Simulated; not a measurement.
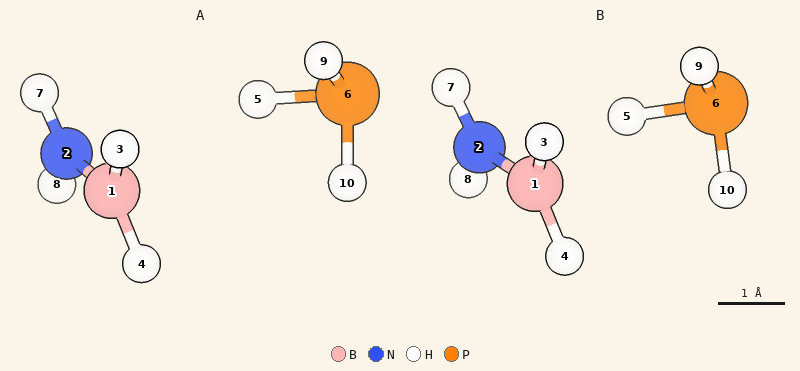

Two geometries of BPNH₇, drawn at one scale. One is the start of a relaxation, the other its converged end. Style: ball-and-stick. Shown from a free direction.

All numbers below come from RKS PBE/def2-SVP. Settings: no spin polarisation; force threshold 0.03 eV/Å; at most 50 steps.

Which one is relaxed?

Structure A is the relaxed one. The run was meant to prepare an end point of a later path (reaction) calculation, from a guessed geometry; whether the relaxed structure still is that end point isn't judged here. The largest move after the best rigid fit is that of H5, 0.58 Å. By element the largest moves are H 0.58 Å, P 0.51 Å, B 0.38 Å, N 0.23 Å. Among the contacts that change: B1–N2 1.472 → 1.397 Å, H5–P6 1.407 → 1.441 Å, B1–H3 1.214 → 1.218 Å. Over 6 geometry steps the energy falls by 0.253 eV. Largest force component: 1.8 eV/Å at the start, 0.015 eV/Å at the end.

Time and hardware: the PBE/def2-SVP relaxation behind this (10 atoms in its input) took 5.5 s on 2 threads of AMD EPYC 9R14 (Zen 4), with a peak memory of 0.14 GiB. The host was shared, so the time is rough. The program was a development build.
